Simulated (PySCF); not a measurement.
## C$_{2}$H$_{8}$AlNO: geometry relaxation

System: C$_{2}$H$_{8}$AlNO.
Method: PBE0-D3(BJ)/def2-SVP geometry optimisation, gas phase (PySCF 2.14.0).

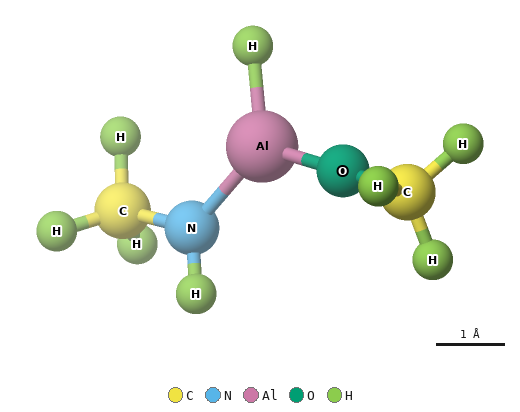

The structure as given in the input (ball-and-stick view, seen at a tilt). Sticks mark near contacts.

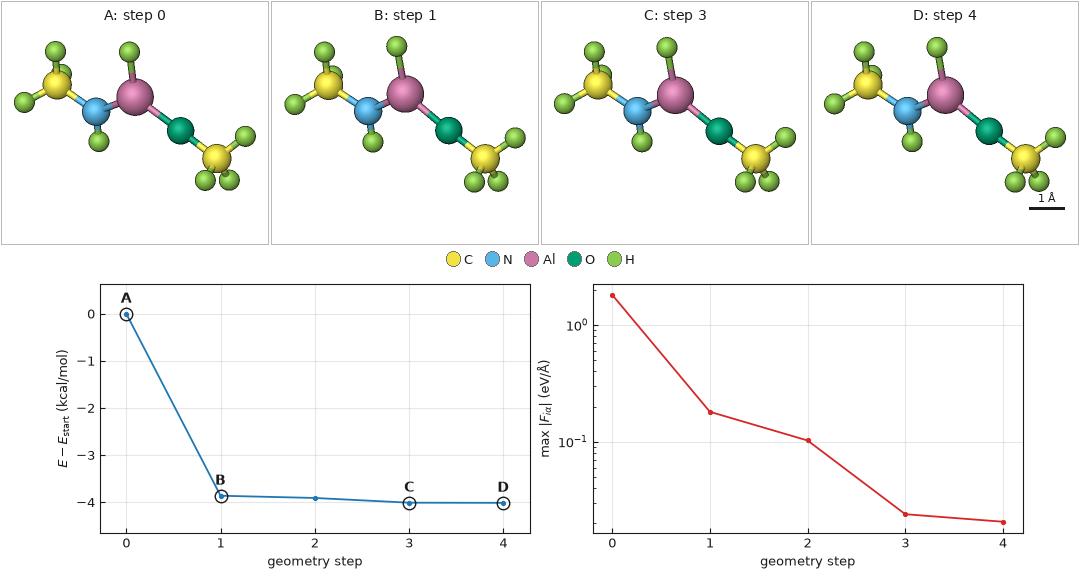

Frames of the relaxation (ball-and-stick view, seen at a tilt) above the curves, on which the letters mark them (steps are counted from 0).

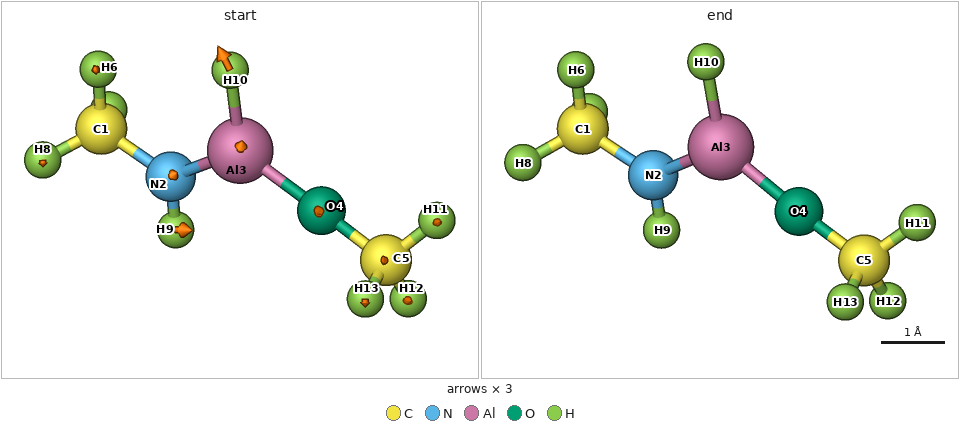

Before (left) and after (right) the relaxation, at one scale (ball-and-stick view, seen at a tilt). The orange arrows give the displacements, magnified 3 times. H10 moves most after the best rigid fit: 0.15 Å. Largest moves by element: H 0.15 Å, Al 0.08 Å, O 0.06 Å, N 0.06 Å, C 0.04 Å. Among the contacts that change: Al3–H10 1.521 → 1.580 Å, C1–H8 1.068 → 1.107 Å, C5–H12 1.077 → 1.106 Å, Al3–O4 1.699 → 1.674 Å. Among the angles that change: O4–Al3–H10 113.7° → 121.9°, N2–Al3–O4 124.9° → 119.1°, Al3–O4–C5 178.8° → 175.7°. After 4 geometry steps the energy has fallen by 4.01 kcal/mol. Largest force component: 1.8 eV/Å at the start, 0.021 eV/Å at the end. (Atoms are counted from 1 in the order of the input.)

The input that produced these results follows, with the program's output.

Input file:
```
{"job": {"xc": "PBE0", "basis": "def2-SVP", "d3": "d3bj", "grid": 1, "shake": 0.01, "kind": "geom"}, "charge": 0, "multiplicity": 1}
C     -2.652840    -0.412770    -0.483470
N     -1.227480    -0.499340    -0.520270
Al    -0.073280     0.507840     0.381220
O      1.616690     0.349020     0.310020
C      2.968600     0.198030     0.238130
H     -2.950030     0.433430     0.178780
H     -3.073900    -0.170510    -1.478700
H     -3.125200    -1.300140    -0.122150
H     -0.933280    -1.236890    -1.122060
H     -0.545820     1.604580     1.322400
H      3.442200     1.177060     0.369580
H      3.269670    -0.222880    -0.706410
H      3.290480    -0.444310     1.038850
```

The first line tells a small driver script what to run in PySCF; the rest is the geometry in Å.

Launched with:
```bash
OMP_NUM_THREADS=1 python <driver script> task.json out
```

Output:
```
step   0  E = -452.89662291  max force = 0.035195
step   1  E = -452.90277564  max force = 0.003504
step   2  E = -452.90285144  max force = 0.001990
step   3  E = -452.90301126  max force = 0.000466
step   4  E = -452.90301586  max force = 0.000401
optimisation converged
```

Trajectory as extended XYZ (Å, eV, eV/Å), 5 frames, from step=0 to step=4:
```
13
Properties=species:S:1:pos:R:3:forces:R:3 step=0 energy=-12323.94483
C    -2.6528   -0.4128   -0.4835    0.0713   1.8098  -0.2841
N    -1.2275   -0.4993   -0.5203    0.4345   0.4206   0.5065
Al   -0.0733    0.5078    0.3812    1.1269  -0.5491  -0.3944
O     1.6167    0.3490    0.3100   -1.6317  -0.0505  -0.2087
C     2.9686    0.1980    0.2381   -0.6945   0.7697   0.2832
H    -2.9500    0.4334    0.1788   -0.0454  -0.3807  -0.1626
H    -3.0739   -0.1705   -1.4787   -0.1305  -0.0907   0.0327
H    -3.1252   -1.3001   -0.1221   -0.6325  -1.0799   0.4652
H    -0.9333   -1.2369   -1.1221    0.4570  -0.6307  -0.5220
H    -0.5458    1.6046    1.3224   -0.5254   0.6264   0.5058
H     3.4422    1.1771    0.3696    0.4650   0.1954  -0.0409
H     3.2697   -0.2229   -0.7064    0.4576  -0.3886  -0.8358
H     3.2905   -0.4443    1.0389    0.6476  -0.6518   0.6552
13
Properties=species:S:1:pos:R:3:forces:R:3 step=1 energy=-12324.11226
C    -2.6200   -0.3738   -0.4821   -0.0705  -0.1614   0.0567
N    -1.1788   -0.4372   -0.4794   -0.1262  -0.0478  -0.0174
Al   -0.0780    0.5946    0.4515    0.0948  -0.0854  -0.0456
O     1.5610    0.3086    0.2743    0.1802  -0.0007  -0.0260
C     2.9225    0.1346    0.1979   -0.1126  -0.0028   0.0848
H    -2.9683    0.4373    0.1772    0.0001   0.0047   0.0277
H    -3.0394   -0.1626   -1.4820   -0.0357  -0.0109  -0.0562
H    -3.0997   -1.3081   -0.1155    0.0747   0.1490  -0.0630
H    -0.8236   -1.1770   -1.0816    0.0078   0.1289   0.0952
H    -0.6466    1.7192    1.4071   -0.0077  -0.0291  -0.0403
H     3.4616    1.0929    0.3116    0.0324   0.0113  -0.0180
H     3.2296   -0.3076   -0.7709   -0.0467   0.0296   0.0623
H     3.2855   -0.5391    0.9987    0.0095   0.0148  -0.0602
13
Properties=species:S:1:pos:R:3:forces:R:3 step=2 energy=-12324.11432
C    -2.6600   -0.3689   -0.4796   -0.0169   0.0478   0.0688
N    -1.2188   -0.4478   -0.4883    0.0327  -0.0953  -0.0680
Al   -0.0520    0.5410    0.4106   -0.0282   0.1023   0.0916
O     1.5977    0.2929    0.2653   -0.0711  -0.0560  -0.0453
C     2.9621    0.1548    0.2193   -0.0173  -0.0222  -0.0231
H    -2.9936    0.4435    0.1869    0.0139  -0.0056  -0.0031
H    -3.0890   -0.1533   -1.4767    0.0251  -0.0028  -0.0003
H    -3.1433   -1.2951   -0.1121    0.0313   0.0181  -0.0105
H    -0.8868   -1.1893   -1.0963    0.0392  -0.0187  -0.0232
H    -0.6129    1.6697    1.3615   -0.0165   0.0198   0.0095
H     3.4795    1.1255    0.3363   -0.0125   0.0063   0.0012
H     3.2913   -0.2810   -0.7427    0.0255   0.0039   0.0061
H     3.3313   -0.5102    1.0227   -0.0053   0.0022  -0.0036
13
Properties=species:S:1:pos:R:3:forces:R:3 step=3 energy=-12324.11867
C    -2.6403   -0.3713   -0.4794   -0.0076  -0.0091  -0.0034
N    -1.1996   -0.4480   -0.4867   -0.0109   0.0014   0.0098
Al   -0.0653    0.5622    0.4285    0.0217   0.0147   0.0149
O     1.5797    0.2983    0.2687   -0.0018  -0.0239  -0.0153
C     2.9421    0.1475    0.2113   -0.0181   0.0126   0.0051
H    -2.9754    0.4401    0.1873    0.0065  -0.0022  -0.0021
H    -3.0669   -0.1561   -1.4775    0.0021  -0.0006   0.0034
H    -3.1209   -1.2985   -0.1135    0.0003   0.0018  -0.0031
H    -0.8532   -1.1854   -1.0923    0.0049   0.0034  -0.0038
H    -0.6358    1.6898    1.3762   -0.0090   0.0017  -0.0037
H     3.4678    1.1141    0.3250    0.0020   0.0012   0.0008
H     3.2620   -0.2904   -0.7526    0.0096   0.0006  -0.0039
H     3.3114   -0.5207    1.0117    0.0002  -0.0017   0.0012
13
Properties=species:S:1:pos:R:3:forces:R:3 step=4 energy=-12324.11879
C    -2.6396   -0.3747   -0.4803    0.0012   0.0050   0.0032
N    -1.1986   -0.4453   -0.4835   -0.0155  -0.0062   0.0040
Al   -0.0657    0.5665    0.4319    0.0077   0.0078   0.0059
O     1.5782    0.2989    0.2683    0.0014  -0.0206  -0.0179
C     2.9404    0.1477    0.2102   -0.0050   0.0129   0.0126
H    -2.9788    0.4349    0.1863   -0.0017  -0.0006  -0.0001
H    -3.0641   -0.1599   -1.4792    0.0006  -0.0001   0.0001
H    -3.1179   -1.3039   -0.1167    0.0014  -0.0019  -0.0008
H    -0.8487   -1.1806   -1.0895    0.0109   0.0015  -0.0031
H    -0.6370    1.6951    1.3782   -0.0036   0.0002  -0.0030
H     3.4667    1.1140    0.3241    0.0016   0.0005   0.0013
H     3.2612   -0.2902   -0.7536   -0.0007   0.0021  -0.0021
H     3.3095   -0.5208    1.0106    0.0017  -0.0005  -0.0001
```

Results in brief:

```tsv
quantity	value
outcome	converged
total energy	−452.903016 hartree
dipole moment	1.15 D
point group	C1
hardware	1 CPU thread, shared host
wall time	18 s
peak memory	0.46 GiB
```

Hardware used: one thread of Arm Neoverse V2. The machine was shared with other jobs.
